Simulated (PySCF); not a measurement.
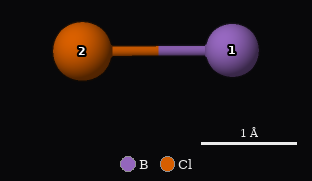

This is the input geometry for a relaxation of BCl. The picture is a ball-and-stick view, seen from a free direction.

The start comes from GFN2-xTB.

Computed with PBE0-D3(BJ)/def2-SVP geometry optimisation, gas phase (PySCF).

```xyz
2

B     0.7921   -0.0050   -0.0066
Cl   -0.7866    0.0075   -0.0217
```

What does the optimiser find from here?

Answer. After 4 geometry steps the energy has fallen by 0.291 eV. Largest force component: 4.7 eV/Å at the start, 0.002 eV/Å at the end. The largest moves after the best rigid fit, 0.070 Å, are those of B1 and Cl2. Largest moves by element: B 0.070 Å, Cl 0.070 Å. Among the contacts that change: B1–Cl2 1.579 → 1.719 Å. The run took of the order of 1.4 core-seconds on a shared host.

History of the run:

| step | E − E(0), eV | largest force component, eV/Å |
| --- | --- | --- |
| 0 | 0.0000 | 4.7075 |
| 1 | -0.2555 | 1.4023 |
| 2 | -0.2881 | 0.3893 |
| 3 | -0.2912 | 0.0489 |
| 4 | -0.2912 | 0.0020 |

Final geometry:

```xyz
2

B     0.8624   -0.0056   -0.0060
Cl   -0.8568    0.0081   -0.0223
```

The end point in the same view:

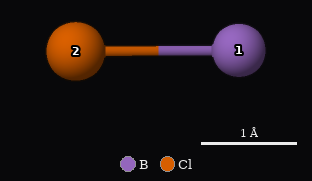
